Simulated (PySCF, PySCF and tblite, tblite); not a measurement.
# C5H9N: a path driven as pyramidal inversion, and NMR exchange

Aim: the barrier and rate of pyramidal inversion in C5H9N (`C=C1CN(C)C1`), and what it does to NMR lines.

Programs: PySCF 2.14.0 with density-fitted response routines of our own, and tblite 0.8.0. All values are computed, except where a source is named. Atoms count from 0 throughout.

## 1. The starting structure

15 atoms, charge 0, multiplicity 1; geometry from: force field or distance geometry start.

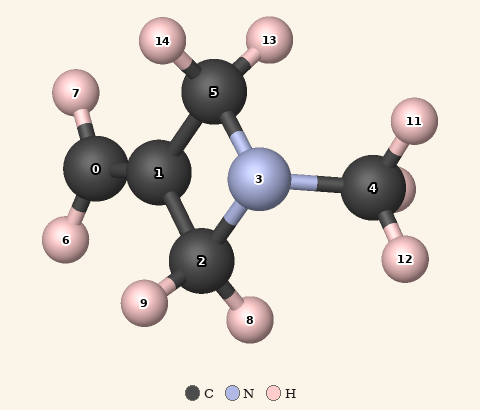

The starting geometry (carbon dark grey, nitrogen light blue, hydrogen pink), atoms numbered.

## 2. GFN2-xTB relaxation, start minimum

The job: settings as JSON, then the geometry in Å.

```
{"job": {"xc": "GFN2-xTB", "basis": "xTB", "kind": "relax"}, "charge": 0, "multiplicity": 1}
C      2.315500    -0.066100     0.481600
C      1.069100     0.015200    -0.034400
C      0.116300    -0.996800    -0.594300
N     -0.858600     0.120700    -0.745500
C     -1.953100    -0.050900     0.227000
C      0.087900     1.130800    -0.256100
H      2.822600    -1.012400     0.536500
H      2.815700     0.833500     0.843400
H     -0.184000    -1.818800     0.065900
H      0.394800    -1.434700    -1.553700
H     -1.616000    -0.215600     1.248200
H     -2.595100     0.837300     0.212200
H     -2.584800    -0.897300    -0.061200
H     -0.208400     1.697900     0.631500
H      0.373700     1.865000    -1.023100
```

On the command line:

```bash
$ OMP_NUM_THREADS=1 python ens_run.py task.json out
```

One launch serves the whole session.

The program printed:

```text
step      E/eV     max force
  0    -493.97855    2.708
  1    -494.04806    2.351
  2    -494.09373    0.389
  3    -494.10380    0.262
  4    -494.11789    0.188
  5    -494.12159    0.174
  6    -494.12799    0.171
  7    -494.13088    0.168
  8    -494.13331    0.136
  9    -494.13504    0.130
 10    -494.13712    0.118
 11    -494.13935    0.115
 12    -494.14182    0.128
 13    -494.14396    0.103
 14    -494.14538    0.075
 15    -494.14608    0.055
 16    -494.14643    0.039
 17    -494.14669    0.041
 18    -494.14704    0.044
 19    -494.14750    0.051
 20    -494.14804    0.052
 21    -494.14861    0.062
 22    -494.14935    0.096
 23    -494.15058    0.132
 24    -494.15273    0.146
 25    -494.15618    0.167
 26    -494.16067    0.220
 27    -494.16539    0.285
 28    -494.17115    0.338
 29    -494.17956    0.342
 30    -494.18677    0.224
 31    -494.19080    0.149
 32    -494.19269    0.135
 33    -494.19329    0.175
 34    -494.19460    0.106
 35    -494.19522    0.071
 36    -494.19654    0.068
 37    -494.19719    0.109
 38    -494.19772    0.064
 39    -494.19791    0.046
 40    -494.19803    0.026
 41    -494.19813    0.027
 42    -494.19820    0.021
 43    -494.19825    0.017
 44    -494.19829    0.018
 45    -494.19833    0.015
 46    -494.19837    0.021
 47    -494.19840    0.020
 48    -494.19843    0.017
 49    -494.19845    0.011
 50    -494.19846    0.009
 51    -494.19847    0.006
 52    -494.19847    0.007
 53    -494.19848    0.007
 54    -494.19848    0.004
 55    -494.19848    0.002
```

Relaxing gained 0.220 eV and moved the atoms by 0.37 Å on average (rms).

## 3. Relaxed scan, inversion

The job: settings as JSON, then the geometry in Å.

```
{"job": {"xc": "GFN2-xTB", "basis": "xTB", "coordinate": [["t", [5, 2, 4, 3], 0.3333333333333333], ["t", [2, 4, 5, 3], 0.3333333333333333], ["t", [4, 5, 2, 3], 0.3333333333333333]], "kind": "drive"}, "charge": 0, "multiplicity": 1}
C      2.483796    -0.014631     0.203748
C      1.183828     0.007170     0.008058
C      0.135871    -1.011209    -0.340519
N     -0.812378     0.087501    -0.576358
C     -2.117414    -0.017121     0.014821
C      0.120902     1.068657    -0.003523
H      3.048306    -0.929540     0.140709
H      3.034119     0.882007     0.433826
H     -0.129943    -1.665721     0.500205
H      0.314986    -1.623207    -1.227177
H     -2.087148    -0.193405     1.103712
H     -2.664096     0.906815    -0.172622
H     -2.652615    -0.841395    -0.456053
H     -0.152071     1.420272     1.000367
H      0.289444     1.931795    -0.651106
```

The program printed:

```text
point  coordinate     E/eV
  0     28.800     -494.14360
  1     19.700     -494.03856
  2     10.100     -493.94278
  3      0.200     -493.89610
  4     -9.600     -493.91033
  5    -19.400     -493.97793
  6    -28.300     -494.06504
  7    -35.800     -494.08786
```

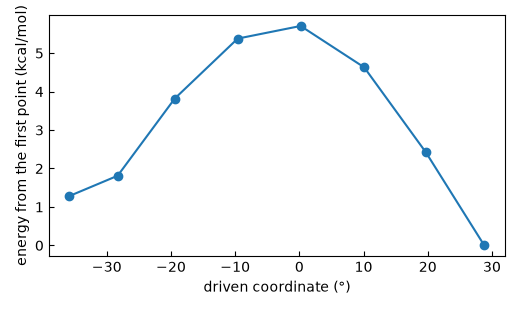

Energy along the scan.

## 4. Nudged elastic band, leg 1

Changed since step 3:

```diff
@@ -1,2 +1,2 @@
-{"job": {"xc": "GFN2-xTB", "basis": "xTB", "coordinate": [["t", [5, 2, 4, 3], 0.3333333333333333], ["t", [2, 4, 5, 3], 0.3333333333333333], ["t", [4, 5, 2, 3], 0.3333333333333333]], "kind": "drive"}, "charge": 0, "multiplicity": 1}
+{"job": {"xc": "GFN2-xTB", "basis": "xTB", "kind": "neb"}, "charge": 0, "multiplicity": 1}
 C      2.483796    -0.014631     0.203748
```

The program printed:

```text
image   E - E0 / eV
  0       0.0000
  1       0.1351
  2       0.3103
  3       0.1062
  4       0.0690
  5       0.0250
  6       0.0000
```

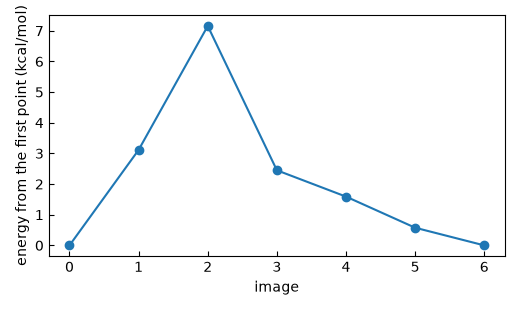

Energy along the band.

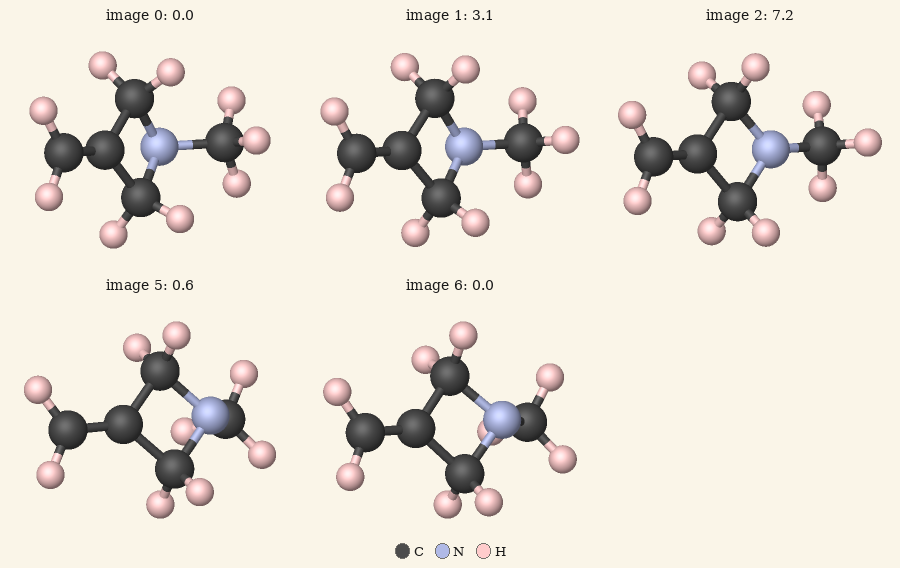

Images along the band, with energies in kcal/mol.

## 5. Saddle search, leg 1

The job: settings as JSON, then the geometry in Å.

```
{"job": {"xc": "GFN2-xTB", "basis": "xTB", "kind": "saddle"}, "charge": 0, "multiplicity": 1}
C      2.536916    -0.001954     0.125823
C      1.227408     0.006967     0.010184
C      0.169207    -1.043924    -0.213395
N     -0.804724    -0.005592     0.002110
C     -2.225734    -0.014943    -0.009455
C      0.154808     1.060969     0.123925
H      3.107245    -0.910829     0.032332
H      3.093199     0.899427     0.321112
H      0.152206    -1.864275     0.517168
H      0.166506    -1.480620    -1.225184
H     -2.655031    -0.191503     0.991824
H     -2.604143     0.943295    -0.374001
H     -2.591009    -0.800491    -0.676139
H      0.128635     1.611507     1.074347
H      0.144513     1.791965    -0.700651
```

The program printed:

```text
step      E/eV     max force
  0    -493.88816   0.0266
  1    -493.89450   0.0622
  2    -493.89150   0.0184
  3    -493.89441   0.0401
  4    -493.89270   0.0114
  5    -493.89424   0.0132
  6    -493.89504   0.0143
  7    -493.89560   0.0225
  8    -493.89600   0.0190
  9    -493.89594   0.0643
 10    -493.89606   0.0094
 11    -493.89611   0.0088
 12    -493.89617   0.0307
 13    -493.89615   0.0037
 14    -493.78652   1.4650
 15    -493.89229   0.3450
 16    -493.89677   0.0596
 17    -493.89693   0.0062
 18    -493.89692   0.0017
lowest wavenumbers (cm-1): -308.1 36.1 113.1 249.9 385.7 395.2
```

Point group Cs; 1 imaginary mode, 308i cm⁻¹, carried by N3. Steps downhill from it reached both ends.

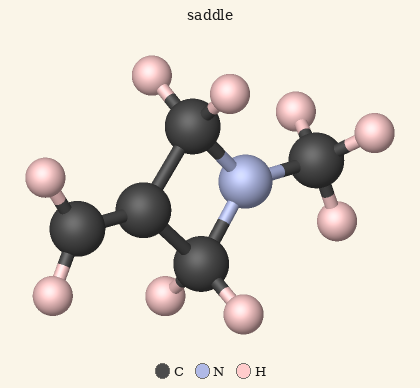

The saddle point.

## 6. DFT refinement, start: PBE0-D3(BJ)/def2-SVP

The job: settings as JSON, then the geometry in Å.

```
{"job": {"xc": "PBE0", "basis": "def2-SVP", "kind": "refine"}, "charge": 0, "multiplicity": 1}
C      2.483796    -0.014631     0.203748
C      1.183828     0.007170     0.008058
C      0.135871    -1.011209    -0.340519
N     -0.812378     0.087501    -0.576358
C     -2.117414    -0.017121     0.014821
C      0.120902     1.068657    -0.003523
H      3.048306    -0.929540     0.140709
H      3.034119     0.882007     0.433826
H     -0.129943    -1.665721     0.500205
H      0.314986    -1.623207    -1.227177
H     -2.087148    -0.193405     1.103712
H     -2.664096     0.906815    -0.172622
H     -2.652615    -0.841395    -0.456053
H     -0.152071     1.420272     1.000367
H      0.289444     1.931795    -0.651106
```

The program printed:

```text
step      E/eV     max force
  0     -6807.12304   0.6506
  1     -6807.17386   0.1454
  2     -6807.17640   0.1450
  3     -6807.17712   0.0520
  4     -6807.17730   0.0065
```

It took 43 s on 1 thread of INTEL XEON PLATINUM 8581C at 2.10GHz, shared host; peak memory 0.56 GiB.

Gain 0.054 eV; displacement 0.10 Å root mean square.

**DFT refinement, saddle of leg 1: PBE0-D3(BJ)/def2-SVP**

The job: settings as JSON, then the geometry in Å.

```
{"job": {"xc": "PBE0", "basis": "def2-SVP", "kind": "refine"}, "charge": 0, "multiplicity": 1}
C      2.539139     0.005172     0.066881
C      1.225042     0.002959     0.035905
C      0.163806    -1.057495    -0.111775
N     -0.806216     0.000995    -0.012834
C     -2.224854    -0.015738    -0.054890
C      0.155554     1.061747     0.132981
H      3.106970    -0.905274    -0.025096
H      3.099183     0.917408     0.185412
H      0.129274    -1.799499     0.700020
H      0.171204    -1.595081    -1.071874
H     -2.655489    -0.595408     0.775531
H     -2.586031     1.008671     0.021898
H     -2.600665    -0.443163    -0.996071
H      0.119526     1.598533     1.092875
H      0.161597     1.804053    -0.679288
```

The program printed:

```text
step      E/eV     max force
  0     -6806.91972   0.7506
  1     -6806.95994   0.1896
  2     -6806.96073   0.0439
  3     -6806.96078   0.0112
```

Wall time 31 s (1 thread of INTEL XEON PLATINUM 8581C at 2.10GHz, shared host); peak memory 0.6 GiB.

The energy fell by 0.041 eV, and the atoms moved 0.02 Å (root mean square).

## 7. Shieldings, start: PBE0/pcSseg-1

The job: settings as JSON, then the geometry in Å.

```
{"job": {"kind": "nmr", "xc": "PBE0", "basis": "pcSseg-1", "pop": false}, "charge": 0, "multiplicity": 1}
C      2.526195    -0.002233     0.127564
C      1.203871     0.006210     0.017160
C      0.136093    -1.020386    -0.278354
N     -0.794288     0.081449    -0.535505
C     -2.137435    -0.006898    -0.050988
C      0.121232     1.058658     0.058364
H      3.097998    -0.928397     0.024250
H      3.084823     0.917034     0.323237
H     -0.123136    -1.621849     0.621229
H      0.302182    -1.712722    -1.122845
H     -2.201552    -0.185836     1.047940
H     -2.682336     0.923993    -0.273346
H     -2.669621    -0.827238    -0.557684
H     -0.144224     1.341868     1.101202
H      0.275782     1.984337    -0.524135
```

The program printed:

```text
coarse grid: 12072 points
cycle   1  E = -250.2295386337  dE =  7.223e-01  |g| = 3.336e-01  |ddm| = 3.393e+00
cycle   2  E = -250.2303131784  dE = -7.745e-04  |g| = 3.446e-01  |ddm| = 7.282e-01
cycle   3  E = -250.2607732122  dE = -3.046e-02  |g| = 5.598e-02  |ddm| = 3.734e-01
cycle   4  E = -250.2612779488  dE = -5.047e-04  |g| = 2.611e-02  |ddm| = 5.299e-02
cycle   5  E = -250.2614213863  dE = -1.434e-04  |g| = 5.549e-03  |ddm| = 2.248e-02
cycle   6  E = -250.2614265513  dE = -5.165e-06  |g| = 2.971e-03  |ddm| = 6.781e-03
final grid: 115384 points
cycle   7  E = -250.2957557889  dE = -1.786e-05  |g| = 9.547e-03  |ddm| = 3.058e-02
cycle   8  E = -250.2957251565  dE =  3.063e-05  |g| = 1.466e-02  |ddm| = 2.351e-02
cycle   9  E = -250.2957791112  dE = -5.395e-05  |g| = 1.981e-03  |ddm| = 1.412e-02
cycle  10  E = -250.2957800805  dE = -9.693e-07  |g| = 1.530e-04  |ddm| = 1.455e-03
cycle  11  E = -250.2957800839  dE = -3.377e-09  |g| = 1.079e-04  |ddm| = 1.999e-04
cycle  12  E = -250.2957800862  dE = -2.365e-09  |g| = 1.068e-05  |ddm| = 8.389e-05
cycle  13  E = -250.2957800863  dE = -2.348e-11  |g| = 1.679e-06  |ddm| = 1.338e-05
converged SCF energy = -250.2957800863

GIAO shielding tensors (ppm)
atom      isotropic    diamagn.    paramagn.     s11        s22        s33       span
  0 C       73.587     253.124    -179.537    -36.429     93.063    164.127    200.557
  1 C       32.935     262.286    -229.352    -78.621     25.226    152.199    230.820
  2 C      119.703     247.846    -128.142     98.952    104.182    155.976     57.024
  3 N      238.385     324.040     -85.655    183.597    244.440    287.119    103.522
  4 C      140.350     244.554    -104.203    110.860    127.472    182.718     71.858
  5 C      119.714     247.844    -128.129     98.953    104.211    155.980     57.027
  6 H       26.146      29.436      -3.290     22.884     25.380     30.174      7.290
  7 H       26.146      29.435      -3.289     22.884     25.380     30.175      7.291
  8 H       27.988      30.699      -2.711     25.379     27.199     31.386      6.007
  9 H       27.319      30.147      -2.828     24.103     25.601     32.252      8.149
 10 H       29.488      29.172       0.316     26.206     27.687     34.572      8.367
 11 H       28.938      28.392       0.546     24.739     26.493     35.583     10.844
 12 H       28.938      28.393       0.545     24.738     26.493     35.583     10.845
 13 H       27.987      30.697      -2.710     25.377     27.198     31.386      6.008
 14 H       27.319      30.146      -2.826     24.102     25.602     32.253      8.151
```

It took 12 s on 1 thread of INTEL XEON PLATINUM 8581C at 2.10GHz, shared host; peak memory 0.73 GiB.

Key values: HOMO -6.14 eV, LUMO 0.24 eV; dipole 0.83 D.

## 8. Shieldings, saddle of leg 1: PBE0/pcSseg-1

The job: settings as JSON, then the geometry in Å.

```
{"job": {"kind": "nmr", "xc": "PBE0", "basis": "pcSseg-1", "pop": false}, "charge": 0, "multiplicity": 1}
C      2.553958     0.005783     0.070866
C      1.227682     0.002978     0.035186
C      0.157130    -1.063383    -0.110399
N     -0.807583     0.000136    -0.017968
C     -2.221820    -0.020439    -0.054074
C      0.148643     1.068508     0.123975
H      3.125699    -0.922125    -0.016044
H      3.116279     0.936106     0.188302
H      0.130684    -1.815650     0.708376
H      0.177655    -1.619143    -1.073556
H     -2.670926    -0.623161     0.763066
H     -2.600782     1.006648     0.060409
H     -2.631026    -0.411051    -1.009566
H      0.122768     1.623546     1.086802
H      0.169679     1.819127    -0.695701
```

The program printed:

```text
coarse grid: 12072 points
cycle   1  E = -250.2214789424  dE =  7.598e-01  |g| = 3.232e-01  |ddm| = 3.418e+00
cycle   2  E = -250.2187492838  dE =  2.730e-03  |g| = 3.584e-01  |ddm| = 7.059e-01
cycle   3  E = -250.2508958374  dE = -3.215e-02  |g| = 5.096e-02  |ddm| = 3.863e-01
cycle   4  E = -250.2513031210  dE = -4.073e-04  |g| = 2.435e-02  |ddm| = 5.412e-02
cycle   5  E = -250.2514282950  dE = -1.252e-04  |g| = 2.755e-03  |ddm| = 1.938e-02
cycle   6  E = -250.2514295385  dE = -1.244e-06  |g| = 1.408e-03  |ddm| = 3.199e-03
final grid: 115384 points
cycle   7  E = -250.2862467180  dE = -2.161e-05  |g| = 7.603e-03  |ddm| = 2.400e-02
cycle   8  E = -250.2862354554  dE =  1.126e-05  |g| = 1.020e-02  |ddm| = 1.844e-02
cycle   9  E = -250.2862617019  dE = -2.625e-05  |g| = 1.860e-03  |ddm| = 1.096e-02
cycle  10  E = -250.2862625287  dE = -8.268e-07  |g| = 1.423e-04  |ddm| = 1.370e-03
cycle  11  E = -250.2862625317  dE = -2.923e-09  |g| = 1.062e-04  |ddm| = 1.828e-04
cycle  12  E = -250.2862625340  dE = -2.315e-09  |g| = 8.234e-06  |ddm| = 7.537e-05
cycle  13  E = -250.2862625340  dE = -1.296e-11  |g| = 2.464e-06  |ddm| = 1.270e-05
converged SCF energy = -250.2862625340

GIAO shielding tensors (ppm)
atom      isotropic    diamagn.    paramagn.     s11        s22        s33       span
  0 C       73.764     253.157    -179.393    -35.624     92.977    163.940    199.564
  1 C       32.630     261.103    -228.474    -79.357     27.895    149.352    228.709
  2 C      123.147     245.460    -122.312    105.101    110.477    153.864     48.763
  3 N      268.382     331.162     -62.779    178.469    276.515    350.163    171.695
  4 C      150.116     241.211     -91.095    127.779    134.820    187.749     59.970
  5 C      121.746     245.488    -123.743     99.019    110.942    155.276     56.256
  6 H       26.114      29.316      -3.202     22.957     25.351     30.034      7.077
  7 H       26.144      29.317      -3.173     22.977     25.409     30.047      7.071
  8 H       27.184      29.885      -2.700     24.225     25.506     31.822      7.597
  9 H       27.180      29.881      -2.702     24.212     25.504     31.823      7.610
 10 H       28.655      27.807       0.848     23.730     26.699     35.537     11.807
 11 H       29.004      28.249       0.756     25.244     26.735     35.035      9.791
 12 H       28.646      27.797       0.849     23.704     26.684     35.550     11.846
 13 H       27.060      30.011      -2.951     23.834     25.628     31.719      7.886
 14 H       27.056      30.008      -2.952     23.825     25.625     31.719      7.895
```

It took 12 s on 1 thread of INTEL XEON PLATINUM 8581C at 2.10GHz, shared host; peak memory 0.73 GiB.

In short: HOMO -5.47 eV, LUMO 0.33 eV; dipole 0.39 D.

## 9. Kinetics and line shapes

The job: settings as JSON, then the geometry in Å.

```
{"job": {"smiles": "C=C1CN(C)C1", "charge": 0, "mult": 1, "motion": "inversion", "what": "nitrogen in a small ring", "atoms": [3], "drives": [{"terms": [["t", [5, 2, 4, 3], 0.3333333333333333], ["t", [2, 4, 5, 3], 0.3333333333333333], ["t", [4, 5, 2, 3], 0.3333333333333333]], "neg": true, "n": 8}], "study": "path", "level": {"kind": "nmr", "xc": "PBE0", "basis": "pcSseg-1"}, "fields": [250, 360, 400], "first": 2, "seed": 142, "refine": {"xc": "PBE0", "basis": "def2-SVP"}, "kind": "path"}, "charge": 0, "multiplicity": 1}
C      2.483796    -0.014631     0.203748
C      1.183828     0.007170     0.008058
C      0.135871    -1.011209    -0.340519
N     -0.812378     0.087501    -0.576358
C     -2.117414    -0.017121     0.014821
C      0.120902     1.068657    -0.003523
H      3.048306    -0.929540     0.140709
H      3.034119     0.882007     0.433826
H     -0.129943    -1.665721     0.500205
H      0.314986    -1.623207    -1.227177
H     -2.087148    -0.193405     1.103712
H     -2.664096     0.906815    -0.172622
H     -2.652615    -0.841395    -0.456053
H     -0.152071     1.420272     1.000367
H      0.289444     1.931795    -0.651106
```

The program printed:

```text
stationary points (kcal/mol above the start)
  n  kind          group   xTB      DFT    lowest mode
  0  minimum      Cs       0.00     0.00      90.0
  1  saddle       Cs       6.95     6.12    -308.1
  2  minimum      Cs       0.00     0.00      90.1

GFN2-xTB energies: T/K, barrier G, reaction G (kcal/mol), k forward, k back (1/s)
 150.00     5.75     0.00   2.61e+04   2.62e+04
 200.00     5.71     0.00   4.81e+06   4.84e+06
 250.00     5.69     0.00   1.11e+08   1.12e+08
 298.15     5.68     0.00   8.51e+08   8.55e+08
 350.00     5.70     0.00   4.05e+09   4.08e+09
 400.00     5.73     0.00   1.24e+10   1.25e+10
 500.00     5.83     0.01   5.88e+10   5.92e+10

PBE0-D3(BJ)/def2-SVP energies: T/K, barrier G, reaction G (kcal/mol), k forward, k back (1/s)
 150.00     3.79     0.00   1.88e+07   1.89e+07
 200.00     3.75     0.00   6.69e+08   6.72e+08
 250.00     3.72     0.00   5.78e+09   5.81e+09
 298.15     3.72     0.00   2.33e+10   2.34e+10
 350.00     3.73     0.00    6.8e+10   6.83e+10
 400.00     3.76     0.00   1.46e+11   1.47e+11
 500.00     3.87     0.01   4.23e+11   4.26e+11

PBE0/pcSseg-1 + D3(BJ) energies: T/K, barrier G, reaction G (kcal/mol), k forward, k back (1/s)
 150.00     4.92     0.00   4.29e+05   4.31e+05
 200.00     4.87     0.00   3.93e+07   3.95e+07
 250.00     4.85     0.00   5.99e+08   6.02e+08
 298.15     4.85     0.00   3.48e+09    3.5e+09
 350.00     4.86     0.00   1.35e+10   1.35e+10
 400.00     4.89     0.00   3.55e+10   3.57e+10
 500.00     5.00     0.01   1.36e+11   1.37e+11
```

Barriers by level (kcal/mol; entropies in cal/(mol K)). Zero-point and thermal terms come from xTB in every row. ΔG‡ leaves symmetry out; the rate counts equivalent paths (a factor of 2); effective ΔG‡, where given, is the barrier that would give that rate by Eyring's equation alone:

| level | ΔE‡ | with zero-point | ΔH‡ | ΔS‡ | ΔG‡ (298 K) | ΔE of reaction | k at 298 K (1/s) | effective ΔG‡ |
| --- | --- | --- | --- | --- | --- | --- | --- | --- |
| GFN2-xTB | 6.95 | 5.91 | 5.87 | 0.6 | 5.68 | 0.00 | 8.5e+08 | 5.27 |
| PBE0-D3(BJ)/def2-SVP | 4.99 | 3.95 | 3.91 | 0.6 | 3.72 | 0.00 | 2.3e+10 | 3.31 |
| PBE0/pcSseg-1 + D3(BJ) | 6.12 | 5.07 | 5.03 | 0.6 | 4.85 | 0.00 | 3.5e+09 | 4.44 |

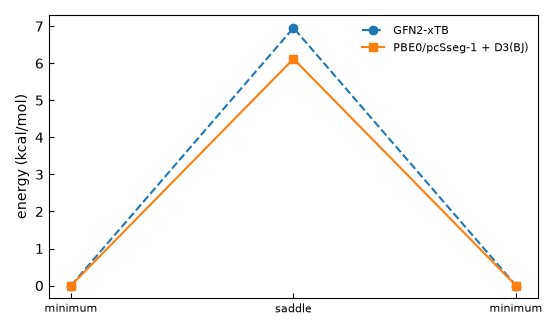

Stationary points at both levels.

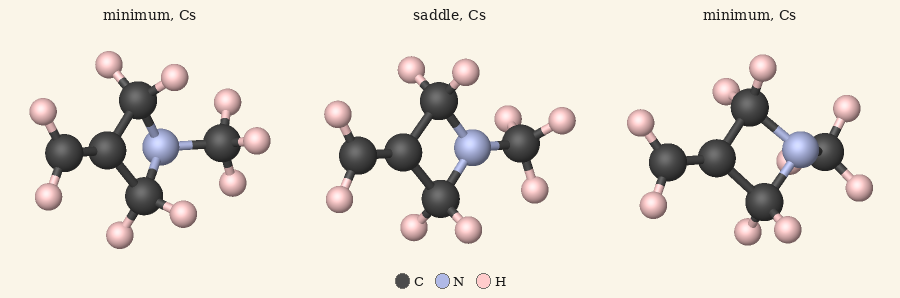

The stationary points in order.

Sites that the driver pairs across this motion, and where their lines would merge (no couplings; faster rotations or exchange between molecules can average them sooner):

| nucleus | sites: shielding (ppm) | proton frequency (MHz) | spread (Hz) | coalescence (K) | lines at 298 K |
| --- | --- | --- | --- | --- | --- |
| $^{1}$H | H8, H13: 27.99; H9, H14: 27.32 | 250 | 167 | 108 | 1 |
| $^{1}$H | H8, H13: 27.99; H9, H14: 27.32 | 360 | 241 | 109 | 1 |
| $^{1}$H | H8, H13: 27.99; H9, H14: 27.32 | 400 | 267 | 110 | 1 |

## 10. Results

```
                        quantity                              value
barrier (PBE0/pcSseg-1 + D3(BJ))   ΔE‡ 6.1, ΔG‡(298 K) 4.8 kcal/mol
              barrier (GFN2-xTB)                   ΔE‡ 7.0 kcal/mol
                   rate at 298 K                        3.5e+09 s⁻¹
                 end of the path  the start, renumbered or mirrored
       coalescence of $^{1}$H H8                   110 K at 400 MHz
```

In words: The barrier is 6.1 kcal/mol at the DFT level (xTB: 7.0); with thermal terms and the count of paths the DFT value gives a rate of 3.5e+09 s⁻¹ at 298 K. An error of 1.4 kcal/mol changes that rate tenfold. The $^{1}$H lines of H8 and its partners, 267 Hz apart at 400 MHz, merge at 110 K, so by this path alone the exchange at 298 K is fast for them; other paths were not followed.

Hardware used for the timed runs behind this: one thread of Intel Xeon Platinum 8581C. The machines were shared with other jobs.
